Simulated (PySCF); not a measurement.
## C₂H₆Se: single-point calculation

The run: single-point calculation of C₂H₆Se. Method and program: HF/def2-TZVPP, RHF (PySCF 2.14.0).

The geometry comes from this level: PBE0-D4/def2-TZVP.

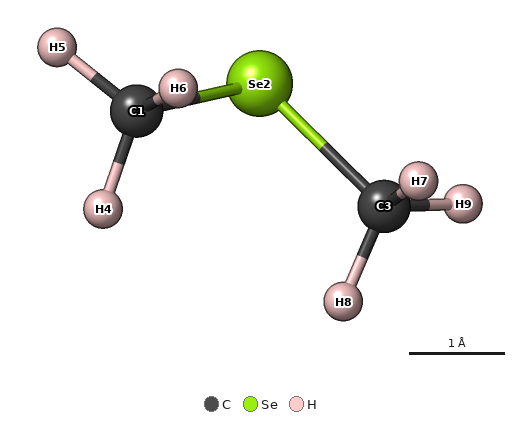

Fig. 1: The structure (ball-and-stick view, seen at a tilt; atoms are numbered from 1 in the order of the input). Bond lengths as drawn: C–H 1.09 Å and C–Se 1.94 Å.

Results in brief

```csv
quantity,value
outcome,converged
total energy,−2479.098602 hartree
basis functions,194
HOMO,−8.60 eV
LUMO,3.50 eV
dipole moment,1.69 D
hardware,"2 threads of Arm Neoverse N1, 90 GiB of memory available, host not shared"
wall time,12 s (CPU time 24 s)
peak memory,1.5 GiB
```

Input (job.py)
```python
from pyscf import gto

mol = gto.M(
    atom=[
    ('C', (-0.594400, 0.668400, -1.138000)),
    ('Se', (1.137100, 0.569700, -0.268200)),
    ('C', (0.625700, -0.672800, 1.131400)),
    ('H', (-0.892600, -0.313800, -1.503200)),
    ('H', (-0.489400, 1.349300, -1.982000)),
    ('H', (-1.343000, 1.060700, -0.450400)),
    ('H', (-0.158200, -0.242200, 1.753800)),
    ('H', (0.291600, -1.615500, 0.699100)),
    ('H', (1.511500, -0.850200, 1.740300)),
],
    verbose=4,
    charge=0,
    basis='def2-tzvpp',
    max_memory=39680,
    spin=0,
)

mf = mol.RHF()
mf.conv_tol = 1e-09
mf.kernel()

etot = mf.e_tot
print('E = %.10f Eh' % etot)
```

Command:
```bash
OMP_NUM_THREADS=2 python job.py
```

What the program printed
```
PySCF version 2.14.0

[INPUT] num. atoms = 9
[INPUT] num. electrons = 52
[INPUT] charge = 0
[INPUT] spin (= nelec alpha-beta = 2S) = 0
[INPUT] symmetry False subgroup None
[INPUT] Mole.unit = angstrom
[INPUT] Symbol           X                Y                Z      unit          X                Y                Z       unit  Magmom
[INPUT]  1 C     -0.594400000000   0.668400000000  -1.138000000000 AA   -1.123253208441   1.263092941659  -2.150508329755 Bohr   0.0
[INPUT]  2 Se     1.137100000000   0.569700000000  -0.268200000000 AA    2.148807576243   1.076576973165  -0.506824546608 Bohr   0.0
[INPUT]  3 C      0.625700000000  -0.672800000000   1.131400000000 AA    1.182401636140  -1.271407736607   2.138036137333 Bohr   0.0
[INPUT]  4 H     -0.892600000000  -0.313800000000  -1.503200000000 AA   -1.686769538787  -0.592996057889  -2.840636310446 Bohr   0.0
[INPUT]  5 H     -0.489400000000   1.349300000000  -1.982000000000 AA   -0.924831965362   2.549807459876  -3.745437178888 Bohr   0.0
[INPUT]  6 H     -1.343000000000   1.060700000000  -0.450400000000 AA   -2.537902185291   2.004432500326  -0.851132646504 Bohr   0.0
[INPUT]  7 H     -0.158200000000  -0.242200000000   1.753800000000 AA   -0.298954672906  -0.457691667370   3.314201677262 Bohr   0.0
[INPUT]  8 H      0.291600000000  -1.615500000000   0.699100000000 AA    0.551044137923  -3.052852554235   1.321107533683 Bohr   0.0
[INPUT]  9 H      1.511500000000  -0.850200000000   1.740300000000 AA    2.856321037280  -1.606645151105   3.288690374581 Bohr   0.0

nuclear repulsion = 187.068899645656
number of shells = 74
number of NR pGTOs = 291
number of NR cGTOs = 194
basis = def2-tzvpp
ecp = {}

******** <class 'pyscf.scf.hf.RHF'> ********
method = RHF
initial guess = minao
damping factor = 0
level_shift factor = 0
DIIS = <class 'pyscf.scf.diis.CDIIS'>
diis_start_cycle = 1
diis_space = 8
diis_damp = 0
SCF conv_tol = 1e-09
SCF conv_tol_grad = None
SCF max_cycles = 50
direct_scf = True
direct_scf_tol = 1e-13
Set gradient conv threshold to 3.16228e-05
Initial guess from minao.
init E= -2478.33078691385
  HOMO = -0.236071363466102  LUMO = 0.0435238360360408  gap/eV = 7.60817
cycle= 1 E= -2479.05959154831  delta_E= -0.729  |g|= 0.326  |ddm|= 2.08
  HOMO = -0.306561432276645  LUMO = 0.120135969455809  gap/eV = 11.61103
cycle= 2 E= -2479.09285712358  delta_E= -0.0333  |g|= 0.141  |ddm|= 0.319
  HOMO = -0.313895406260865  LUMO = 0.127013766361552  gap/eV = 11.99775
cycle= 3 E= -2479.09789406087  delta_E= -0.00504  |g|= 0.0398  |ddm|= 0.12
  HOMO = -0.31594403968538  LUMO = 0.128021990105633  gap/eV = 12.08093
cycle= 4 E= -2479.09856614034  delta_E= -0.000672  |g|= 0.0101  |ddm|= 0.0437
  HOMO = -0.315681915172267  LUMO = 0.12848774716982  gap/eV = 12.08647
cycle= 5 E= -2479.09859611379  delta_E= -3e-05  |g|= 0.00279  |ddm|= 0.00996
  HOMO = -0.315660465912128  LUMO = 0.128576552756828  gap/eV = 12.08830
cycle= 6 E= -2479.09860184253  delta_E= -5.73e-06  |g|= 0.000843  |ddm|= 0.00531
  HOMO = -0.315982097632176  LUMO = 0.128491180421642  gap/eV = 12.09473
cycle= 7 E= -2479.09860232603  delta_E= -4.84e-07  |g|= 0.000264  |ddm|= 0.00169
  HOMO = -0.315953840363857  LUMO = 0.128510711626809  gap/eV = 12.09450
cycle= 8 E= -2479.09860236887  delta_E= -4.28e-08  |g|= 4.97e-05  |ddm|= 0.000454
  HOMO = -0.315964735267528  LUMO = 0.128508969194818  gap/eV = 12.09475
cycle= 9 E= -2479.09860237084  delta_E= -1.97e-09  |g|= 1.14e-05  |ddm|= 0.000144
  HOMO = -0.315965989398734  LUMO = 0.128508709102119  gap/eV = 12.09477
cycle= 10 E= -2479.09860237096  delta_E= -1.19e-10  |g|= 2.37e-06  |ddm|= 4.59e-05
  HOMO = -0.315965711106319  LUMO = 0.128508988755908  gap/eV = 12.09477
```

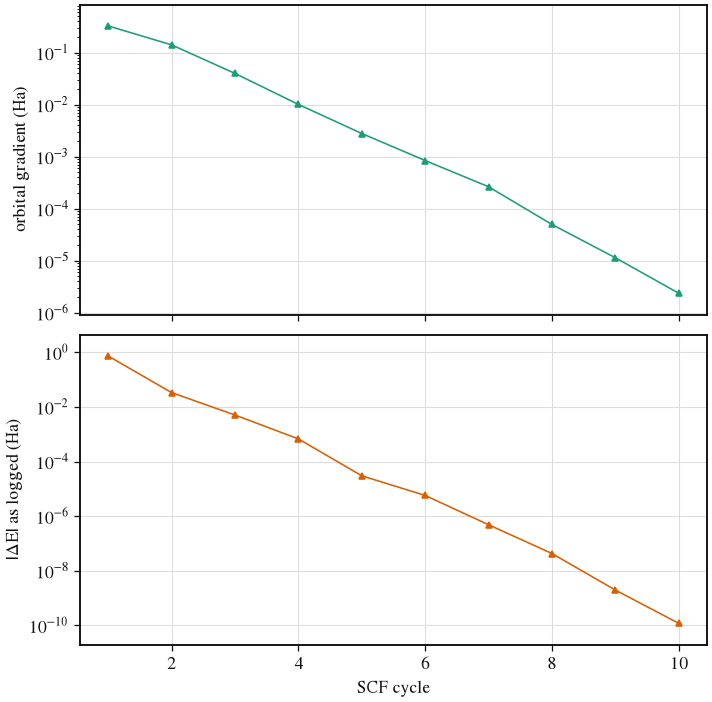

Fig. 2: Convergence of the self-consistent field: orbital gradient and size of the energy change against the SCF cycle. The residual falls at every step.

```
Extra cycle  E= -2479.09860237096  delta_E= -6.37e-12  |g|= 8.82e-07  |ddm|= 5.52e-06
converged SCF energy = -2479.09860237096
E = -2479.0986023710 Eh
```

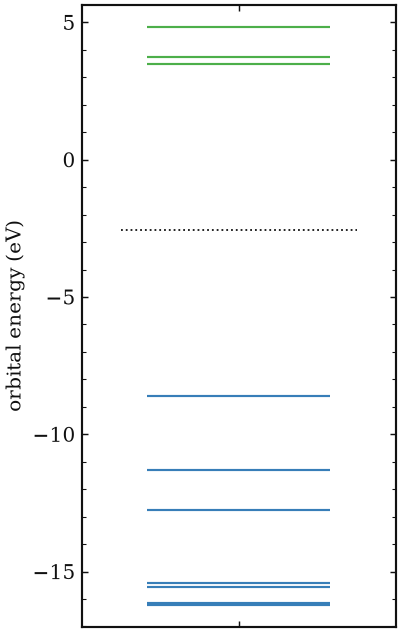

Fig. 3: Orbital energies near the frontier; the dotted line parts filled from empty levels, and levels within 0.02 eV of each other stand side by side. Highest filled −8.60 eV, lowest empty 3.50 eV, 12.10 eV apart.
